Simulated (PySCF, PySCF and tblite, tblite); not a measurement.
# Ph2CFCH3 (C14H13F): conformers and averaged spectra

Which conformers does Ph2CFCH3 (C14H13F) (`CC(F)(c1ccccc1)c1ccccc1`) populate, and what do their averaged NMR parameters look like?

Programs: PySCF 2.14.0 with density-fitted response routines of our own, and tblite 0.8.0. All values are computed, except where a source is named. Atoms count from 0 throughout.

## (1) The starting structure

28 atoms, charge 0, multiplicity 1; geometry from: MMFF94s geometry.

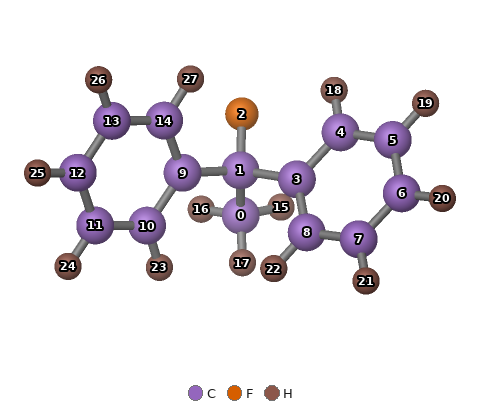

The starting geometry (carbon purple, fluorine orange, hydrogen brown), atoms numbered.

## (2) GFN2-xTB relaxation, conformer 1

What the job is given:

```
{"job": {"xc": "GFN2-xTB", "basis": "xTB", "kind": "relax"}, "charge": 0, "multiplicity": 1}
C     -0.127000    -2.305200    -0.827100
C     -0.082500    -1.191400     0.229600
F     -0.183600    -1.888500     1.435300
C     -1.274600    -0.243800     0.048400
C     -2.260400    -0.174700     1.063200
C     -3.363800     0.675000     0.910200
C     -3.489600     1.463700    -0.233500
C     -2.516700     1.403400    -1.225500
C     -1.417700     0.546600    -1.087900
C      1.240800    -0.420400     0.251700
C      2.060000    -0.268000    -0.886500
C      3.248300     0.462400    -0.813300
C      3.636700     1.059100     0.393700
C      2.847900     0.920300     1.512800
C      1.652900     0.199200     1.449400
H     -1.055000    -2.892000    -0.698400
H      0.703700    -2.995000    -0.701500
H     -0.119400    -1.925900    -1.852000
H     -2.174600    -0.774800     1.962900
H     -4.106300     0.725400     1.701800
H     -4.348400     2.129000    -0.335200
H     -2.623500     2.017600    -2.118300
H     -0.672700     0.534900    -1.869300
H      1.785200    -0.714700    -1.840600
H      3.876100     0.578700    -1.696100
H      4.556800     1.625000     0.441300
H      3.144600     1.386700     2.453500
H      1.041900     0.094600     2.345700
```

The run is started by

```bash
OMP_NUM_THREADS=1 python ens_run.py task.json out
```

The driver reads the study from task.json and runs its stages one after another.

What it wrote:

```text
step      E/eV     max force
  0   -1124.22175    1.092
  1   -1124.28113    0.474
  2   -1124.30720    0.335
  3   -1124.32848    0.239
  4   -1124.33587    0.150
  5   -1124.34068    0.141
  6   -1124.34448    0.189
  7   -1124.34979    0.163
  8   -1124.35400    0.125
  9   -1124.35665    0.112
 10   -1124.35821    0.097
 11   -1124.35949    0.080
 12   -1124.36046    0.056
 13   -1124.36108    0.043
 14   -1124.36156    0.048
 15   -1124.36214    0.060
 16   -1124.36278    0.060
 17   -1124.36330    0.045
 18   -1124.36366    0.051
 19   -1124.36402    0.052
 20   -1124.36454    0.059
 21   -1124.36525    0.061
 22   -1124.36603    0.052
 23   -1124.36660    0.040
 24   -1124.36660    0.040
 25   -1124.36681    0.034
 26   -1124.36715    0.023
 27   -1124.36723    0.021
 28   -1124.36743    0.025
 29   -1124.36759    0.026
 30   -1124.36772    0.026
 31   -1124.36785    0.021
 32   -1124.36799    0.021
 33   -1124.36815    0.027
 34   -1124.36834    0.034
 35   -1124.36854    0.043
 36   -1124.36877    0.039
 37   -1124.36902    0.042
 38   -1124.36933    0.045
 39   -1124.36972    0.043
 40   -1124.37017    0.051
 41   -1124.37059    0.043
 42   -1124.37093    0.040
 43   -1124.37121    0.038
 44   -1124.37149    0.042
 45   -1124.37175    0.038
 46   -1124.37196    0.030
 47   -1124.37216    0.036
 48   -1124.37236    0.035
 49   -1124.37257    0.030
 50   -1124.37275    0.024
 51   -1124.37290    0.025
 52   -1124.37304    0.028
 53   -1124.37323    0.029
 54   -1124.37344    0.032
 55   -1124.37364    0.033
 56   -1124.37380    0.025
 57   -1124.37394    0.020
 58   -1124.37407    0.022
 59   -1124.37421    0.021
 60   -1124.37435    0.030
 61   -1124.37450    0.033
 62   -1124.37465    0.027
 63   -1124.37477    0.020
 64   -1124.37486    0.018
 65   -1124.37494    0.018
 66   -1124.37502    0.017
 67   -1124.37511    0.019
 68   -1124.37519    0.019
 69   -1124.37529    0.022
 70   -1124.37540    0.021
 71   -1124.37551    0.023
 72   -1124.37562    0.022
 73   -1124.37574    0.023
 74   -1124.37588    0.025
 75   -1124.37604    0.023
 76   -1124.37619    0.023
 77   -1124.37633    0.025
 78   -1124.37646    0.023
 79   -1124.37657    0.019
 80   -1124.37666    0.018
 81   -1124.37674    0.015
 82   -1124.37680    0.019
 83   -1124.37687    0.017
 84   -1124.37694    0.018
 85   -1124.37700    0.015
 86   -1124.37706    0.016
 87   -1124.37712    0.016
 88   -1124.37716    0.015
 89   -1124.37721    0.015
 90   -1124.37725    0.019
 91   -1124.37731    0.019
 92   -1124.37736    0.014
 93   -1124.37740    0.011
 94   -1124.37742    0.008
 95   -1124.37743    0.008
 96   -1124.37746    0.010
 97   -1124.37748    0.012
 98   -1124.37752    0.012
 99   -1124.37755    0.014
100   -1124.37760    0.018
101   -1124.37767    0.020
102   -1124.37775    0.021
103   -1124.37785    0.022
104   -1124.37794    0.018
105   -1124.37804    0.019
106   -1124.37812    0.021
107   -1124.37819    0.021
108   -1124.37825    0.021
109   -1124.37831    0.016
110   -1124.37837    0.014
111   -1124.37841    0.013
112   -1124.37845    0.017
113   -1124.37850    0.020
114   -1124.37857    0.017
115   -1124.37864    0.014
116   -1124.37869    0.013
117   -1124.37874    0.014
118   -1124.37879    0.014
119   -1124.37886    0.016
120   -1124.37893    0.015
121   -1124.37898    0.018
122   -1124.37903    0.018
123   -1124.37909    0.024
124   -1124.37917    0.028
125   -1124.37925    0.027
126   -1124.37932    0.020
127   -1124.37937    0.014
128   -1124.37941    0.015
129   -1124.37945    0.015
130   -1124.37950    0.017
131   -1124.37956    0.017
132   -1124.37963    0.016
133   -1124.37970    0.015
134   -1124.37976    0.017
135   -1124.37982    0.017
136   -1124.37990    0.022
137   -1124.38000    0.025
138   -1124.38012    0.022
139   -1124.38022    0.022
140   -1124.38032    0.021
141   -1124.38041    0.019
142   -1124.38049    0.018
143   -1124.38054    0.017
144   -1124.38059    0.013
145   -1124.38063    0.012
146   -1124.38067    0.009
147   -1124.38069    0.008
148   -1124.38071    0.010
149   -1124.38073    0.010
150   -1124.38075    0.009
151   -1124.38076    0.006
152   -1124.38077    0.006
153   -1124.38078    0.006
154   -1124.38078    0.006
155   -1124.38079    0.005
156   -1124.38079    0.005
157   -1124.38080    0.004
```

Relaxing gained 0.159 eV and moved the atoms by 0.25 Å on average (rms).

## (3) Shieldings, conformer 1: PBE0/6-31G*

What the job is given:

```
{"job": {"xc": "PBE0", "basis": "6-31G*", "kind": "nmr", "pop": true}, "charge": 0, "multiplicity": 1}
C     -0.176037    -2.320259    -0.812973
C     -0.069005    -1.221786     0.243056
F     -0.139550    -1.864198     1.484948
C     -1.241807    -0.265937     0.122653
C     -2.322974    -0.341826     0.988162
C     -3.391087     0.527416     0.846647
C     -3.390058     1.474208    -0.161872
C     -2.312727     1.552391    -1.029036
C     -1.242930     0.688511    -0.887492
C      1.227928    -0.436887     0.220175
C      2.082789    -0.423215    -0.872938
C      3.237900     0.340213    -0.844805
C      3.552869     1.092361     0.272706
C      2.703859     1.081979     1.366458
C      1.546623     0.327069     1.337689
H     -1.068789    -2.908699    -0.611036
H      0.692580    -2.973140    -0.764744
H     -0.262747    -1.888795    -1.805415
H     -2.326263    -1.079769     1.775917
H     -4.227044     0.461325     1.527412
H     -4.224306     2.151214    -0.272073
H     -2.304861     2.290491    -1.817616
H     -0.399779     0.758643    -1.559560
H      1.858913    -1.005246    -1.753548
H      3.895194     0.343530    -1.702199
H      4.456155     1.684145     0.291290
H      2.941492     1.666210     2.243061
H      0.882762     0.317408     2.189346
```

What it wrote:

```text
coarse grid: 24352 points
cycle   1  E = -640.4218778010  dE =  2.719e+00  |g| = 6.851e-01  |ddm| = 5.375e+00
cycle   2  E = -640.3835745458  dE =  3.830e-02  |g| = 8.609e-01  |ddm| = 1.523e+00
cycle   3  E = -640.5252248942  dE = -1.417e-01  |g| = 1.410e-01  |ddm| = 8.920e-01
cycle   4  E = -640.5294220166  dE = -4.197e-03  |g| = 5.400e-02  |ddm| = 2.234e-01
cycle   5  E = -640.5301028503  dE = -6.808e-04  |g| = 2.241e-02  |ddm| = 7.770e-02
cycle   6  E = -640.5302327214  dE = -1.299e-04  |g| = 3.703e-03  |ddm| = 2.537e-02
cycle   7  E = -640.5302357830  dE = -3.062e-06  |g| = 1.110e-03  |ddm| = 4.967e-03
final grid: 238352 points
cycle   8  E = -640.4131071278  dE = -8.259e-05  |g| = 1.085e-02  |ddm| = 5.365e-02
cycle   9  E = -640.4131024888  dE =  4.639e-06  |g| = 1.240e-02  |ddm| = 2.608e-02
cycle  10  E = -640.4131383306  dE = -3.584e-05  |g| = 2.064e-03  |ddm| = 1.426e-02
cycle  11  E = -640.4131391610  dE = -8.303e-07  |g| = 4.654e-04  |ddm| = 2.542e-03
cycle  12  E = -640.4131392072  dE = -4.620e-08  |g| = 1.984e-04  |ddm| = 6.689e-04
cycle  13  E = -640.4131392172  dE = -1.005e-08  |g| = 5.169e-05  |ddm| = 2.776e-04
cycle  14  E = -640.4131392178  dE = -5.880e-10  |g| = 2.385e-05  |ddm| = 8.195e-05
converged SCF energy = -640.4131392178

GIAO shielding tensors (ppm)
atom      isotropic    diamagn.    paramagn.     s11        s22        s33       span
  0 C      166.270     253.461     -87.192    151.260    159.832    187.716     36.456
  1 C      100.957     246.714    -145.756     78.075     82.423    142.373     64.298
  2 F      363.125     474.450    -111.324    319.526    372.297    397.553     78.028
  3 C       55.787     258.096    -202.309    -22.000     17.423    171.939    193.939
  4 C       79.200     261.937    -182.737    -13.767     59.050    192.318    206.084
  5 C       74.256     257.365    -183.109    -21.499     57.981    186.287    207.786
  6 C       75.966     256.620    -180.654    -18.240     58.862    187.277    205.517
  7 C       74.506     258.692    -184.185    -21.700     59.185    186.035    207.735
  8 C       74.790     267.051    -192.261    -15.141     53.762    185.748    200.888
  9 C       56.998     256.510    -199.512    -23.369     18.775    175.588    198.957
 10 C       77.890     264.570    -186.680    -15.515     64.032    185.153    200.668
 11 C       74.796     257.276    -182.481    -21.129     59.773    185.742    206.871
 12 C       74.873     256.544    -181.672    -20.374     57.389    187.603    207.976
 13 C       73.375     258.356    -184.981    -23.505     57.309    186.320    209.825
 14 C       72.313     264.114    -191.800    -20.129     49.354    187.716    207.845
 15 H       30.526      31.229      -0.703     26.284     30.309     34.986      8.703
 16 H       30.270      31.486      -1.217     26.196     28.521     36.092      9.896
 17 H       30.498      33.609      -3.111     27.386     28.862     35.247      7.861
 18 H       24.459      33.700      -9.240     20.177     22.731     30.470     10.293
 19 H       24.887      27.419      -2.532     21.149     25.636     27.877      6.728
 20 H       25.127      26.320      -1.192     21.451     26.438     27.493      6.042
 21 H       25.177      30.657      -5.480     21.118     25.469     28.946      7.828
 22 H       25.560      38.550     -12.990     20.307     23.285     33.088     12.782
 23 H       24.793      35.332     -10.539     20.696     22.935     30.749     10.053
 24 H       24.898      28.241      -3.343     21.225     25.449     28.021      6.797
 25 H       24.985      26.100      -1.115     21.443     26.145     27.366      5.923
 26 H       24.945      29.295      -4.350     21.044     25.458     28.334      7.290
 27 H       24.727      35.905     -11.177     19.921     22.589     31.672     11.752
```

Wall time 99 s (1 thread of Arm Neoverse V2, shared host); peak memory 1.2 GiB.

This run: HOMO -6.72 eV, LUMO -0.06 eV; dipole 1.45 D.

The fields below are evaluated on a grid from the run's orbitals.

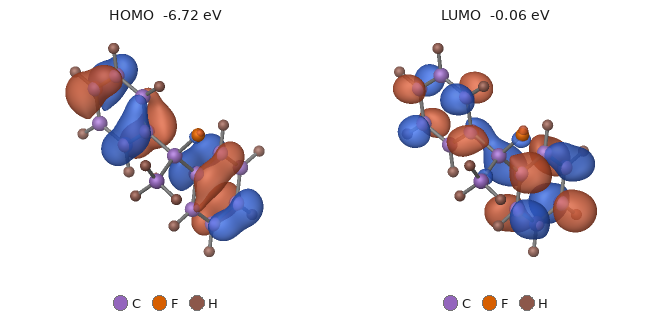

PBE0/6-31G* orbitals near the gap, drawn at the value that encloses 70 % of each; the two colours are the two signs.

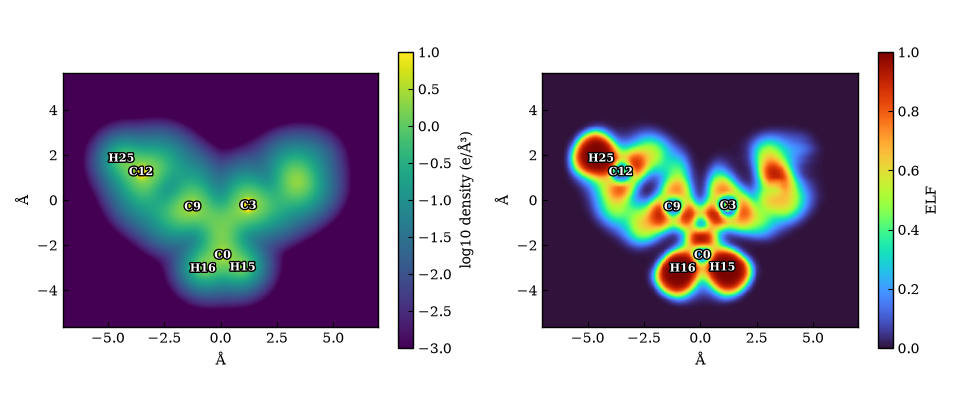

Density (left) and ELF (right) in a plane through or near 7 of the atoms.

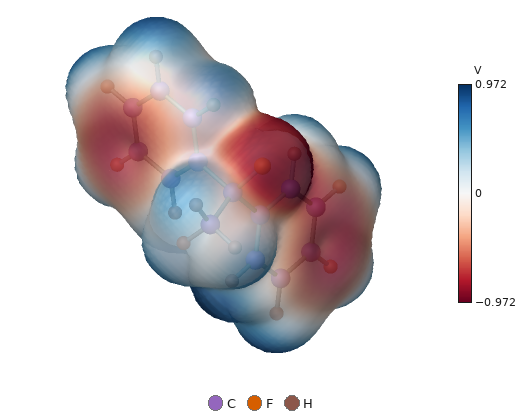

Electrostatic potential on the surface of density 0.002 e/bohr³; red is low, blue high. It runs from -0.97 V near F2 to 0.87 V near H23.

## (4) The ensemble: properties at PBE0/6-31G*

What the job is given:

```
{"job": {"study": "conf", "smiles": "CC(F)(c1ccccc1)c1ccccc1", "search": {"seed": 9756, "n_embed": 90, "ff_keep": 18, "window": 3.0, "nmax": 10, "temps": [180, 230, 298.15, 330, 400], "t_ref": 298.15, "order": 0.001}, "level": {"nmr": {"xc": "PBE0", "basis": "6-31G*"}}, "kind": "conf"}, "charge": 0, "multiplicity": 1}
C     -0.176037    -2.320259    -0.812973
C     -0.069005    -1.221786     0.243056
F     -0.139550    -1.864198     1.484948
C     -1.241807    -0.265937     0.122653
C     -2.322974    -0.341826     0.988162
C     -3.391087     0.527416     0.846647
C     -3.390058     1.474208    -0.161872
C     -2.312727     1.552391    -1.029036
C     -1.242930     0.688511    -0.887492
C      1.227928    -0.436887     0.220175
C      2.082789    -0.423215    -0.872938
C      3.237900     0.340213    -0.844805
C      3.552869     1.092361     0.272706
C      2.703859     1.081979     1.366458
C      1.546623     0.327069     1.337689
H     -1.068789    -2.908699    -0.611036
H      0.692580    -2.973140    -0.764744
H     -0.262747    -1.888795    -1.805415
H     -2.326263    -1.079769     1.775917
H     -4.227044     0.461325     1.527412
H     -4.224306     2.151214    -0.272073
H     -2.304861     2.290491    -1.817616
H     -0.399779     0.758643    -1.559560
H      1.858913    -1.005246    -1.753548
H      3.895194     0.343530    -1.702199
H      4.456155     1.684145     0.291290
H      2.941492     1.666210     2.243061
H      0.882762     0.317408     2.189346
```

What it wrote:

```text
conformer  sym    E(xTB)   E(DFT)   G(298.15 K)  weight  dipole/D
    1     C1      0.000    0.000    0.000   1.0000    1.449

mean shielding (ppm) by class
class atoms           180 K      230 K   298.15 K      330 K      400 K
  0 C  0             166.27     166.27     166.27     166.27     166.27
  1 C  1            100.957    100.957    100.957    100.957    100.957
  2 F  2            363.125    363.125    363.125    363.125    363.125
  3 C  3,9           56.392     56.392     56.392     56.392     56.392
  4 C  4,8,10        76.048     76.048     76.048     76.048     76.048
  5 C  5,7,11        74.233     74.233     74.233     74.233     74.233
  6 C  6,12          75.419     75.419     75.419     75.419     75.419
  7 H  15,16,17      30.431     30.431     30.431     30.431     30.431
  8 H  18,22,23      24.885     24.885     24.885     24.885     24.885
  9 H  19,21,24      24.977     24.977     24.977     24.977     24.977
 10 H  20,25         25.056     25.056     25.056     25.056     25.056
```

The search (ETKDG, MMFF94s, GFN2-xTB) embedded 90 structures, kept 1 distinct ones after the force field and 1 after xTB; 1 within 3.0 kcal/mol was carried on. Energies: PBE0/6-31G* with D3(BJ).

Conformer by conformer (298 K):

```tsv
no.	group	mirror pair	ΔE xTB	ΔE DFT	ΔG	weight (%)	μ (D)	F2–C1–C3–C4 (°)	F2–C1–C9–C10 (°)	A, B, C (GHz)
1	C1	yes	0.00	0.00	0.00	100.0	1.45	-15	136	1.07, 0.43, 0.39
```

Energies in kcal/mol. ΔG holds xTB vibrations and rotation, symmetry numbers and mirror pairs.

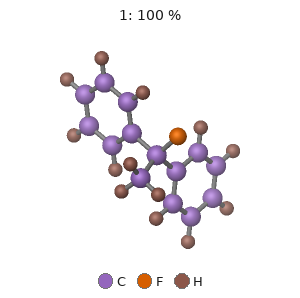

The one conformer.

Shifts against references run at the same level ($^{13}$C TMS 196.4, $^{1}$H TMS 32.41, $^{19}$F CFCl3 192.5 ppm of shielding), by class of atoms, at 298 K:

```tsv
atoms	environment	average
C3, C9	substituted aromatic carbon	140.0
C5, C7, C11, C13	aromatic CH	122.2
C6, C12	aromatic CH	121.0
C4, C8, C10, C14	aromatic CH	120.3
C1	fully substituted sp3 carbon bonded to F, on an aromatic ring	95.4
C0	methyl carbon	30.1
H18, H22, H23, H27	hydrogen on an aromatic CH	7.53
H19, H21, H24, H26	hydrogen on an aromatic CH	7.43
H20, H25	hydrogen on an aromatic CH	7.36
H15, H16, H17	hydrogen on a methyl carbon	1.98
F2	fluorine on an sp3 carbon	-170.6
```

Effective distances for nuclear Overhauser effects, ⟨r⁻⁶⟩^(−1/6) over all pairs of two classes (Å): H19···H20 2.77; H15···H18 3.01; H18···H19 3.08.

## (5) Outcome

```
                              quantity                                                 value
                            conformers  1; the first in weight is no. 1 (C1), 100 % at 298 K
               root-mean-square dipole                                                1.45 D
averaged $^{13}$C shifts (PBE0/6-31G*)            140.0, 122.2, 121.0, 120.3, 95.4, 30.1 ppm
 averaged $^{1}$H shifts (PBE0/6-31G*)                            7.53, 7.43, 7.36, 1.98 ppm
averaged $^{19}$F shifts (PBE0/6-31G*)                                            -170.6 ppm
```

What this shows: The search found one conformer in the window, so the averages are its own values.
